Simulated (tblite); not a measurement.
# C₅H₉NSi: geometry relaxation (part 1 of 4)

System: C₅H₉NSi.
Method: GFN2-xTB geometry optimisation, gas phase (tblite 0.8.0).

It belongs to a series of runs on one base structure; here: H on C replaced by CH2CN.

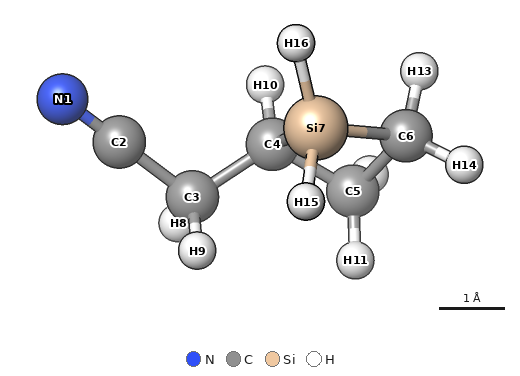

Figure 1. The input geometry (ball-and-stick view, seen at a tilt; atoms are numbered from 1 in the order of the input). Bond lengths as drawn: C–C 1.48 to 1.52 Å, C–H 1.09 to 1.12 Å, C–N 1.16 Å, C–Si 1.86 to 1.89 Å and H–Si 1.46 Å.

The input
```
{"job": {"kind": "relax", "xc": "GFN2-xTB", "basis": "xTB"}, "charge": 0, "multiplicity": 1}
N     -2.361700     1.623700     2.187500
C     -2.036400     0.994100     1.264700
C     -1.602900     0.155500     0.126500
C     -0.179200     0.444900    -0.202300
C      0.410600    -0.333500    -1.342600
C      1.747700    -0.392000    -0.626700
Si     0.923000    -0.456500     1.035900
H     -2.234400     0.418200    -0.749600
H     -1.778000    -0.903700     0.409500
H      0.049100     1.504400    -0.291900
H     -0.028200    -1.321900    -1.539400
H      0.507200     0.321400    -2.238100
H      2.306200     0.571300    -0.746500
H      2.384400    -1.262100    -0.826500
H      0.443900    -1.772500     1.448500
H      1.441100     0.417700     2.079700
```

The first line tells a small driver script what to run in tblite; the rest is the geometry in Å.

Hardware: 1 CPU thread, shared host.

Launched with:
```bash
OMP_NUM_THREADS=1 python <driver script> task.json out
```

What the program printed
```
step      E/eV     max force
  0    -540.16468    2.572
  1    -540.33754    5.875
  2    -540.40326    4.207
  3    -540.58343    1.142
  4    -540.65003    0.509
  5    -540.73208    1.033
  6    -540.76460    0.590
  7    -540.78963    0.367
  8    -540.80942    0.463
  9    -540.82641    0.470
 10    -540.83635    0.223
 11    -540.84293    0.214
 12    -540.84943    0.270
 13    -540.85634    0.303
 14    -540.86214    0.177
 15    -540.86634    0.150
 16    -540.86979    0.177
 17    -540.87331    0.220
 18    -540.87685    0.182
 19    -540.88008    0.155
 20    -540.88301    0.138
 21    -540.88600    0.193
 22    -540.88933    0.191
 23    -540.89286    0.174
 24    -540.89596    0.142
 25    -540.89837    0.131
 26    -540.90042    0.135
 27    -540.90265    0.121
 28    -540.90535    0.155
 29    -540.90821    0.125
 30    -540.91058    0.109
 31    -540.91240    0.114
 32    -540.91412    0.097
 33    -540.91600    0.154
 34    -540.91775    0.153
 35    -540.91899    0.088
 36    -540.91978    0.085
 37    -540.92047    0.087
 38    -540.92117    0.095
 39    -540.92178    0.086
 40    -540.92224    0.051
 41    -540.92265    0.050
 42    -540.92313    0.082
 43    -540.92367    0.096
 44    -540.92421    0.077
 45    -540.92468    0.077
 46    -540.92513    0.073
 47    -540.92566    0.103
 48    -540.92627    0.138
 49    -540.92697    0.105
 50    -540.92774    0.095
 51    -540.92853    0.114
 52    -540.92933    0.108
 53    -540.93023    0.190
 54    -540.93104    0.119
 55    -540.93153    0.064
 56    -540.93193    0.046
 57    -540.93225    0.073
 58    -540.93255    0.076
 59    -540.93285    0.054
 60    -540.93314    0.043
 61    -540.93338    0.034
 62    -540.93361    0.046
 63    -540.93381    0.044
 64    -540.93400    0.036
 65    -540.93416    0.032
 66    -540.93431    0.032
 67    -540.93448    0.036
 68    -540.93467    0.040
 69    -540.93487    0.030
 70    -540.93509    0.037
 71    -540.93533    0.047
 72    -540.93557    0.048
 73    -540.93575    0.034
 74    -540.93587    0.018
 75    -540.93594    0.020
 76    -540.93601    0.022
 77    -540.93605    0.018
 78    -540.93608    0.011
 79    -540.93610    0.009
```

Trajectory as extended XYZ (Å, eV, eV/Å), 51 of the 80 frames kept, from step=0 to step=79
```
16
Properties=species:S:1:pos:R:3:forces:R:3 step=0 energy=-540.16468
N    -2.3617    1.6237    2.1875    0.7390  -1.2980  -2.0360
C    -2.0364    0.9941    1.2647   -0.4850   0.4550   1.0500
C    -1.6029    0.1555    0.1265   -2.1130   1.0790   0.3260
C    -0.1792    0.4449   -0.2023   -1.1890  -0.2390   1.3170
C     0.4106   -0.3335   -1.3426    0.9240   1.1130  -1.0450
C     1.7477   -0.3920   -0.6267    2.3090  -0.9920  -0.5470
Si    0.9230   -0.4565    1.0359    0.4920   0.5970   1.2750
H    -2.2344    0.4182   -0.7496   -0.1330  -0.2110   0.4320
H    -1.7780   -0.9037    0.4095    0.0790   0.5540  -0.2770
H     0.0491    1.5044   -0.2919   -0.3120   0.0380  -0.0600
H    -0.0282   -1.3219   -1.5394    0.1020   0.5790  -0.0040
H     0.5072    0.3214   -2.2381   -0.4300  -0.9520   0.0320
H     2.3062    0.5713   -0.7465   -0.2530  -1.0370  -0.1120
H     2.3844   -1.2621   -0.8265    0.2240   0.4430  -0.5600
H     0.4439   -1.7725    1.4485    0.0010   0.0530   0.0240
H     1.4411    0.4177    2.0797    0.0460  -0.1810   0.1850
16
Properties=species:S:1:pos:R:3:forces:R:3 step=2 energy=-540.40326
N    -2.3534    1.6141    2.1679    0.8720  -1.5120  -2.1920
C    -2.0362    0.9712    1.2455   -1.5860   2.2480   3.1830
C    -1.6779    0.1932    0.1417    0.6360  -1.1870  -0.7170
C    -0.2187    0.4358   -0.1569    0.6080   0.0290  -0.3390
C     0.4442   -0.2983   -1.3684    0.0130  -0.8560   1.9680
C     1.8196   -0.4229   -0.6420   -1.7550   0.7100   0.7110
Si    0.9420   -0.4358    1.0753    0.2020  -0.1900  -0.8940
H    -2.2435    0.4119   -0.7361   -0.8730   0.2150  -0.5340
H    -1.7765   -0.8811    0.3989   -0.2890   0.3910  -0.1610
H     0.0358    1.5041   -0.2928   -0.4570  -0.3320   0.2620
H    -0.0227   -1.2967   -1.5398    0.3490   0.7760  -0.0300
H     0.4913    0.2894   -2.2425   -0.1200   0.3630  -1.0660
H     2.3001    0.5334   -0.7514    0.6520  -0.0190  -0.1960
H     2.3992   -1.2525   -0.8508    1.2880  -1.2070  -0.8590
H     0.4443   -1.7696    1.4496    0.0960   0.2170   0.0450
H     1.4445    0.4130    2.0904    0.3640   0.3550   0.8210
16
Properties=species:S:1:pos:R:3:forces:R:3 step=3 energy=-540.58343
N    -2.3517    1.6125    2.1659    0.2840  -0.3720  -0.5830
C    -2.0443    0.9797    1.2565   -0.6670   0.5150   0.7710
C    -1.6689    0.1814    0.1361    0.1020  -0.1450  -0.2950
C    -0.2110    0.4363   -0.1623    0.0280  -0.0520   0.0350
C     0.4429   -0.3083   -1.3477    0.0120   0.1760   0.3910
C     1.7987   -0.4142   -0.6342   -0.0250  -0.4580   0.2250
Si    0.9433   -0.4385    1.0644    0.2670   0.0620  -0.0770
H    -2.2515    0.4143   -0.7417   -0.6190   0.1060  -0.2150
H    -1.7793   -0.8781    0.3979   -0.2640   0.1220  -0.1120
H     0.0320    1.5009   -0.2903   -0.3910  -0.1770   0.1870
H    -0.0195   -1.2902   -1.5401    0.2040   0.4490   0.0230
H     0.4909    0.2945   -2.2527   -0.1620  -0.2430  -0.1800
H     2.3067    0.5348   -0.7531    0.4450  -0.1730  -0.1650
H     2.4111   -1.2648   -0.8580    0.4760  -0.1130  -0.5450
H     0.4452   -1.7677    1.4500    0.0910   0.1970   0.0310
H     1.4479    0.4166    2.0978    0.2190   0.1060   0.5070
16
Properties=species:S:1:pos:R:3:forces:R:3 step=5 energy=-540.73208
N    -2.3437    1.6132    2.1620   -0.2190   0.5150   0.7410
C    -2.0773    0.9772    1.2584    0.0680  -0.5230  -0.8880
C    -1.6889    0.1840    0.1206   -0.0580   0.2040  -0.0800
C    -0.2189    0.4303   -0.1458    0.0270   0.0070  -0.0200
C     0.4561   -0.2919   -1.3213   -0.0160   0.1510  -0.3810
C     1.8142   -0.4423   -0.6236    0.4470  -0.1590  -0.2590
Si    0.9694   -0.4272    1.0713    0.1200   0.1340   0.2780
H    -2.3003    0.4203   -0.7519   -0.1930   0.0510   0.0340
H    -1.8000   -0.8622    0.3858   -0.3230  -0.2640  -0.0630
H    -0.0021    1.4892   -0.2755   -0.2060   0.1770   0.1920
H    -0.0033   -1.2493   -1.5382   -0.0900  -0.2370   0.0990
H     0.4749    0.2703   -2.2708    0.0480  -0.1000   0.3550
H     2.3377    0.5043   -0.7660    0.3180  -0.2460  -0.0200
H     2.4562   -1.2781   -0.9093   -0.1230   0.2250  -0.1920
H     0.4527   -1.7514    1.4533    0.1090   0.1730   0.0600
H     1.4657    0.4226    2.1397    0.0900  -0.1080   0.1450
16
Properties=species:S:1:pos:R:3:forces:R:3 step=6 energy=-540.76460
N    -2.3413    1.6157    2.1638   -0.1390   0.2300   0.3530
C    -2.0916    0.9749    1.2544    0.0640  -0.2370  -0.5360
C    -1.6976    0.1869    0.1130   -0.0860   0.0800   0.0150
C    -0.2210    0.4284   -0.1401    0.0390   0.0370  -0.0620
C     0.4614   -0.2849   -1.3170    0.0110  -0.0470  -0.3080
C     1.8261   -0.4533   -0.6245    0.2490   0.0240  -0.2570
Si    0.9808   -0.4208    1.0782    0.0820   0.1290   0.1330
H    -2.3210    0.4233   -0.7550   -0.0400   0.0400   0.0700
H    -1.8130   -0.8606    0.3801   -0.3080  -0.2250  -0.0900
H    -0.0179    1.4884   -0.2668   -0.1280   0.2430   0.1820
H     0.0008   -1.2388   -1.5358   -0.1350  -0.3600   0.1230
H     0.4702    0.2608   -2.2723    0.1170   0.0630   0.3260
H     2.3544    0.4890   -0.7709    0.3140  -0.1680   0.0030
H     2.4710   -1.2804   -0.9315   -0.2210   0.1790  -0.1000
H     0.4572   -1.7425    1.4555    0.1090   0.1430   0.0800
H     1.4739    0.4230    2.1574    0.0710  -0.1330   0.0670
16
Properties=species:S:1:pos:R:3:forces:R:3 step=8 energy=-540.80942
N    -2.3404    1.6174    2.1652   -0.0050  -0.2630  -0.3810
C    -2.1123    0.9749    1.2426    0.0300   0.2300   0.2420
C    -1.7110    0.1880    0.1036   -0.0510  -0.1660   0.0680
C    -0.2211    0.4284   -0.1377   -0.0700   0.0400  -0.0260
C     0.4684   -0.2841   -1.3184   -0.0070  -0.2230   0.1580
C     1.8447   -0.4626   -0.6352   -0.1830   0.2200  -0.0070
Si    0.9999   -0.4063    1.0867    0.0260   0.0770  -0.2080
H    -2.3490    0.4298   -0.7564    0.1450   0.0280   0.0590
H    -1.8469   -0.8673    0.3664   -0.1870   0.0230  -0.1290
H    -0.0451    1.4993   -0.2454   -0.0310   0.0890   0.0860
H     0.0001   -1.2433   -1.5254   -0.0320  -0.1940   0.1260
H     0.4711    0.2563   -2.2617    0.1240   0.2310  -0.0020
H     2.3954    0.4632   -0.7780    0.2340   0.0260  -0.0420
H     2.4799   -1.2783   -0.9663   -0.1670  -0.0950  -0.0380
H     0.4695   -1.7233    1.4635    0.1030   0.0870   0.0970
H     1.4892    0.4169    2.1849    0.0710  -0.1100  -0.0020
16
Properties=species:S:1:pos:R:3:forces:R:3 step=9 energy=-540.82641
N    -2.3429    1.6156    2.1625   -0.0080  -0.2460  -0.4000
C    -2.1167    0.9767    1.2368    0.0390   0.1860   0.3210
C    -1.7158    0.1849    0.1020   -0.0110  -0.1600   0.0350
C    -0.2222    0.4300   -0.1391   -0.1170   0.0010   0.0450
C     0.4695   -0.2897   -1.3184   -0.0480  -0.0730   0.2290
C     1.8486   -0.4605   -0.6414   -0.1850   0.1740   0.0880
Si    1.0075   -0.3984    1.0853   -0.0060   0.0460  -0.2220
H    -2.3549    0.4333   -0.7548    0.1620   0.0310   0.0110
H    -1.8665   -0.8721    0.3579   -0.1060   0.0930  -0.1090
H    -0.0561    1.5076   -0.2341   -0.0160  -0.0580   0.0100
H    -0.0024   -1.2541   -1.5173    0.0610  -0.0140   0.1050
H     0.4761    0.2615   -2.2540    0.0690   0.1530  -0.0790
H     2.4187    0.4544   -0.7815    0.1240   0.0660  -0.0820
H     2.4753   -1.2776   -0.9793   -0.1300  -0.1800  -0.0060
H     0.4775   -1.7130    1.4696    0.1000   0.0680   0.0860
H     1.4968    0.4105    2.1945    0.0730  -0.0880  -0.0300
16
Properties=species:S:1:pos:R:3:forces:R:3 step=11 energy=-540.84293
N    -2.3501    1.6116    2.1539   -0.0840   0.0680   0.0210
C    -2.1137    0.9766    1.2331    0.0420  -0.1400  -0.0120
C    -1.7191    0.1778    0.1028    0.0150   0.0090  -0.0220
C    -0.2285    0.4310   -0.1383   -0.0460  -0.0570   0.0820
C     0.4663   -0.2941   -1.3137   -0.0320   0.1820   0.0470
C     1.8478   -0.4517   -0.6450    0.0320  -0.0070   0.0290
Si    1.0126   -0.3893    1.0764   -0.0170   0.0080   0.0100
H    -2.3501    0.4382   -0.7529    0.0880   0.0550  -0.0740
H    -1.8890   -0.8753    0.3460   -0.0320   0.0030  -0.0400
H    -0.0659    1.5121   -0.2244   -0.0350  -0.1420  -0.0480
H    -0.0019   -1.2662   -1.5045    0.1270   0.1630   0.0570
H     0.4843    0.2720   -2.2463   -0.0390  -0.0380  -0.0060
H     2.4434    0.4501   -0.7886   -0.0330   0.0140  -0.1110
H     2.4597   -1.2827   -0.9877   -0.1450  -0.1050   0.0670
H     0.4900   -1.7006    1.4792    0.0860   0.0400   0.0570
H     1.5067    0.3994    2.1987    0.0730  -0.0530  -0.0570
16
Properties=species:S:1:pos:R:3:forces:R:3 step=13 energy=-540.85634
N    -2.3614    1.6105    2.1438   -0.0940   0.1810   0.2240
C    -2.1098    0.9685    1.2343   -0.0560  -0.1970  -0.1680
C    -1.7224    0.1722    0.1020   -0.0110   0.0750  -0.0330
C    -0.2369    0.4271   -0.1304    0.0970  -0.0300   0.0110
C     0.4632   -0.2843   -1.3048    0.0800   0.1200  -0.1340
C     1.8487   -0.4442   -0.6455    0.1070  -0.0670  -0.0660
Si    1.0159   -0.3815    1.0704    0.0330  -0.0280   0.1860
H    -2.3389    0.4468   -0.7576    0.0100   0.0760  -0.0930
H    -1.9091   -0.8768    0.3327   -0.0010  -0.1180  -0.0060
H    -0.0765    1.5046   -0.2207   -0.0360  -0.0050  -0.0140
H     0.0090   -1.2615   -1.4901    0.0570   0.1120  -0.0110
H     0.4868    0.2781   -2.2423   -0.1070  -0.0570   0.0590
H     2.4599    0.4472   -0.8038   -0.0780  -0.0640  -0.0850
H     2.4361   -1.2965   -0.9889   -0.1370   0.0180   0.1100
H     0.5069   -1.6881    1.4918    0.0480  -0.0390   0.0420
H     1.5211    0.3867    2.1976    0.0870   0.0240  -0.0220
16
Properties=species:S:1:pos:R:3:forces:R:3 step=14 energy=-540.86214
N    -2.3678    1.6116    2.1399   -0.0550   0.0910   0.1360
C    -2.1116    0.9626    1.2354   -0.1200  -0.0860  -0.0970
C    -1.7252    0.1703    0.1002   -0.0180   0.0360  -0.0180
C    -0.2391    0.4243   -0.1255    0.1080   0.0050  -0.0210
C     0.4643   -0.2766   -1.3014    0.0970   0.0130  -0.1230
C     1.8510   -0.4422   -0.6464    0.0500  -0.0380  -0.0470
Si    1.0191   -0.3779    1.0713    0.0580  -0.0370   0.1510
H    -2.3344    0.4532   -0.7626    0.0050   0.0690  -0.0620
H    -1.9196   -0.8792    0.3253    0.0170  -0.1040  -0.0180
H    -0.0837    1.5001   -0.2188   -0.0170   0.0780   0.0170
H     0.0167   -1.2546   -1.4831    0.0000   0.0270  -0.0500
H     0.4849    0.2794   -2.2405   -0.1070   0.0040   0.0330
H     2.4672    0.4435   -0.8139   -0.0550  -0.0710  -0.0610
H     2.4229   -1.3043   -0.9887   -0.0930   0.0280   0.1050
H     0.5168   -1.6824    1.4993    0.0270  -0.0850   0.0420
H     1.5311    0.3813    2.1980    0.1010   0.0700   0.0120
16
Properties=species:S:1:pos:R:3:forces:R:3 step=16 energy=-540.86979
N    -2.3774    1.6135    2.1369    0.0040  -0.1170  -0.1040
C    -2.1225    0.9547    1.2361   -0.1340   0.1000   0.0580
C    -1.7295    0.1682    0.0967    0.0010  -0.0320   0.0100
C    -0.2375    0.4216   -0.1201    0.0080   0.0520  -0.0050
C     0.4699   -0.2679   -1.3003   -0.0170  -0.0900   0.0230
C     1.8544   -0.4410   -0.6481   -0.0730   0.0220   0.0430
Si    1.0271   -0.3751    1.0781    0.0430  -0.0170  -0.0060
H    -2.3291    0.4647   -0.7717    0.0400   0.0230   0.0190
H    -1.9322   -0.8857    0.3139    0.0490   0.0190  -0.0590
H    -0.0941    1.4988   -0.2145    0.0250   0.0920   0.0500
H     0.0259   -1.2451   -1.4774   -0.0600  -0.0780  -0.0880
H     0.4768    0.2827   -2.2383   -0.0560   0.0960  -0.0400
H     2.4756    0.4348   -0.8302    0.0220  -0.0280  -0.0270
H     2.4038   -1.3146   -0.9845    0.0220  -0.0470   0.0580
H     0.5310   -1.6798    1.5113    0.0220  -0.0930   0.0360
H     1.5502    0.3791    2.2008    0.1050   0.0990   0.0300
16
Properties=species:S:1:pos:R:3:forces:R:3 step=17 energy=-540.87331
N    -2.3824    1.6132    2.1358    0.0010  -0.1590  -0.1520
C    -2.1306    0.9520    1.2352   -0.0870   0.1130   0.0710
C    -1.7310    0.1670    0.0956    0.0140  -0.0270   0.0110
C    -0.2357    0.4219   -0.1184   -0.0490   0.0490   0.0300
C     0.4720   -0.2661   -1.3009   -0.0990  -0.0700   0.0780
C     1.8545   -0.4403   -0.6482   -0.0900   0.0160   0.0570
Si    1.0316   -0.3748    1.0820    0.0090   0.0070  -0.0510
H    -2.3251    0.4706   -0.7754    0.0480  -0.0060   0.0440
H    -1.9358   -0.8891    0.3076    0.0610   0.0760  -0.0710
H    -0.0975    1.5013   -0.2114    0.0390   0.0450   0.0540
H     0.0281   -1.2434   -1.4778   -0.0650  -0.0760  -0.0890
H     0.4713    0.2867   -2.2376   -0.0230   0.0900  -0.0350
H     2.4789    0.4302   -0.8382    0.0480  -0.0110  -0.0100
H     2.3948   -1.3197   -0.9796    0.0680  -0.0750   0.0340
H     0.5377   -1.6819    1.5176    0.0350  -0.0530   0.0230
H     1.5616    0.3812    2.2023    0.0890   0.0810   0.0070
```

Run time: the GFN2-xTB geometry optimisation behind this (16 atoms in its input) took 0.49 s of wall time on one thread of Arm Neoverse V1, with a peak memory of 0.18 GiB. The machine was shared, so the time is rough.
